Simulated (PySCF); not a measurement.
## Excited-state calculation, with input and output: C₃H₉B₂FN₂

C₃H₉B₂FN₂, SMILES BN(B(N)F)C1CC1, computed with TDDFT CAM-B3LYP/def2-SVPD, vertical, gas phase, core orbitals frozen in the response (PySCF 2.14.0).

The geometry comes from this level: GFN2-xTB. It belongs to a series of runs on one base structure; here: H on B replaced by NH2.

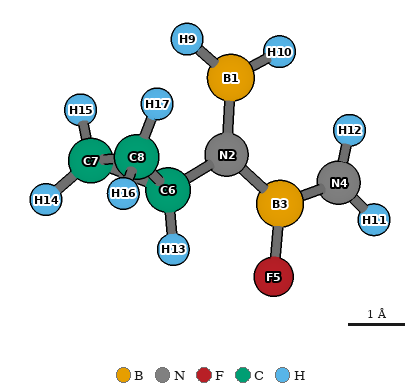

Figure 1. The input geometry (ball-and-stick view, seen at a tilt; atoms are numbered from 1 in the order of the input).

**The input**
```
{"job": {"kind": "uv", "xc": "CAM-B3LYP", "basis": "def2-SVPD", "nstates": 8, "ntriplets": 3}, "charge": 0, "multiplicity": 1}
B      0.410395     0.649321     1.373376
N      0.417328     0.046851     0.108092
B      1.639826    -0.281855    -0.596436
N      2.927559     0.012362    -0.166233
F      1.549446    -0.924520    -1.777766
C     -0.808125    -0.296083    -0.579371
C     -2.031700     0.567424    -0.493246
C     -2.020665    -0.784199     0.155765
H     -0.589084     0.903309     1.924608
H      1.429150     0.900937     1.892955
H      3.734301    -0.254123    -0.701527
H      3.136788     0.489400     0.689582
H     -0.619419    -0.755956    -1.540387
H     -2.618548     0.708544    -1.388323
H     -1.990699     1.434506     0.146386
H     -2.601385    -1.577886    -0.289282
H     -1.972166    -0.826000     1.231900
```

The first line tells a small driver script what to run in PySCF; the rest is the geometry in Å.

Launch command:
```bash
OMP_NUM_THREADS=1 python <driver script> task.json out
```

**Log**
```
coarse grid: 14224 points
cycle   1  E = -378.3604160178  dE =  1.272e+00  |g| = 5.865e-01  |ddm| = 8.738e+00
cycle   2  E = -378.3680633923  dE = -7.647e-03  |g| = 6.290e-01  |ddm| = 2.024e+00
cycle   3  E = -378.4338652961  dE = -6.580e-02  |g| = 5.589e-02  |ddm| = 9.995e-01
cycle   4  E = -378.4342594359  dE = -3.941e-04  |g| = 3.469e-02  |ddm| = 1.408e-01
cycle   5  E = -378.4344902384  dE = -2.308e-04  |g| = 6.645e-03  |ddm| = 5.231e-02
cycle   6  E = -378.4344987966  dE = -8.558e-06  |g| = 1.580e-03  |ddm| = 1.352e-02
final grid: 137976 points
cycle   7  E = -378.4919587425  dE = -5.416e-05  |g| = 5.217e-03  |ddm| = 1.633e-01
cycle   8  E = -378.4919582463  dE =  4.962e-07  |g| = 5.626e-03  |ddm| = 1.977e-02
cycle   9  E = -378.4919647713  dE = -6.525e-06  |g| = 3.659e-04  |ddm| = 7.866e-03
cycle  10  E = -378.4919647877  dE = -1.639e-08  |g| = 2.901e-04  |ddm| = 1.367e-03
cycle  11  E = -378.4919648054  dE = -1.775e-08  |g| = 3.746e-05  |ddm| = 5.190e-04
cycle  12  E = -378.4919648057  dE = -3.021e-10  |g| = 1.313e-05  |ddm| = 1.089e-04
```

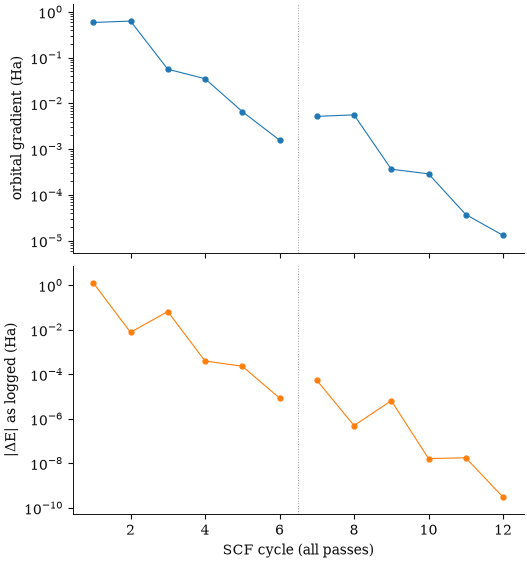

Figure 2. Convergence of the self-consistent field: orbital gradient and size of the energy change against the SCF cycle. The dotted line marks the change from a coarse to the final integration grid. The first 6 cycles use a coarse grid, the final grid takes over at cycle 7, and the field converges after 12 cycles in all.

```
converged SCF energy = -378.4919648057

Static polarisability (au): isotropic 75.445, principal 61.371 75.290 89.675

Singlet excitations
state   eV       nm        f      main configurations
  1   5.9011    210.1   0.07676   H->L 0.97
  2   6.7465    183.8   0.00377   H->L+1 0.84
  3   6.8714    180.4   0.00013   H-3->L 0.81, H-1->L 0.14
  4   7.5472    164.3   0.01123   H->L+3 0.44, H-1->L 0.23, H-2->L+1 0.18
  5   7.5650    163.9   0.03805   H-2->L 0.47, H-1->L 0.28
  6   7.5805    163.6   0.05641   H-2->L 0.49, H-1->L 0.25, H->L+3 0.09
  7   7.6446    162.2   0.03702   H->L+2 0.80
  8   7.9155    156.6   0.00349   H->L+5 0.32, H->L+3 0.22, H-2->L+1 0.22

Triplet excitations (Tamm-Dancoff, eV): 4.9166 6.2497 6.6080
```

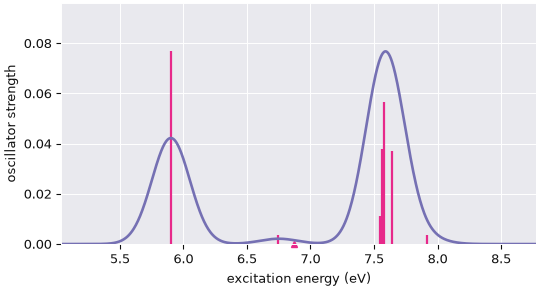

Figure 3. Computed excitations as sticks (degenerate states added up, dark ones marked on the axis), with a Gaussian envelope of 0.35 eV full width at half maximum, scaled to the tallest. Of the 8 states the lowest lies at 5.90 eV (f = 0.077); the strongest line is at 5.90 eV, or 210 nm (f = 0.077).

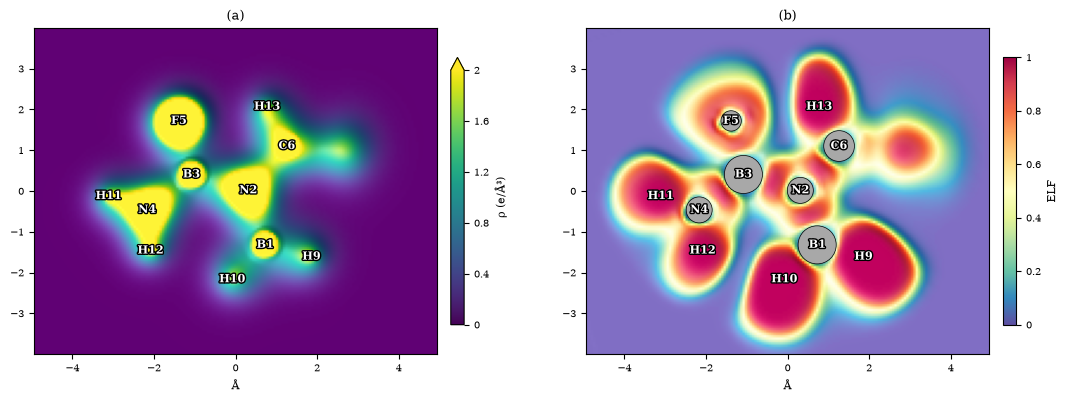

Figure 4. (a) total electron density; (b) electron localisation function on the plane of atoms B3, N4 and H11. Grey discs, where drawn, cover atomic cores. The section cuts through B, N, F, C and H sites. B–F (1.35 Å): ρ is about 2 e/Å³ halfway; the ELF peaks at about 0.85 between the atoms (a polar covalent bond). B–N (1.39 Å): ρ at the midpoint is about 2 e/Å³; the ELF peaks at about 0.95 between the atoms, which marks a polar covalent bond. N–H (1.00 Å): ρ is about 2.9 e/Å³ halfway, with its minimum of 2.3 e/Å³ about 0.8 Å from N; the ELF climbs to about 1 towards the hydrogen, as it does in any bond to H (a covalent bond by its length).

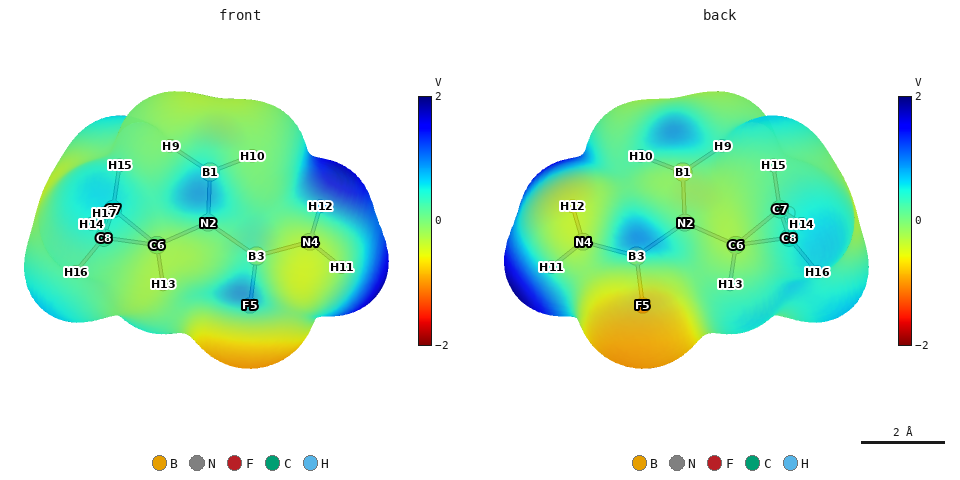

Figure 5. The molecular electrostatic potential painted on the density surface at 0.002 e/bohr³, seen at a tilt and from behind; the colour scale runs from red (negative) to blue (positive).

**Results in brief**

```tsv
quantity	value
outcome	converged
total energy	−378.491965 hartree
HOMO	−8.51 eV
LUMO	0.48 eV
dipole moment	0.76 D
mean polarisability	75.45 a.u.
lowest singlet excitation	5.90 eV
hardware	1 CPU thread, shared host
wall time	2 min
peak memory	1.1 GiB
```

Hardware: one thread of Arm Neoverse N1. The machine was shared with other jobs.
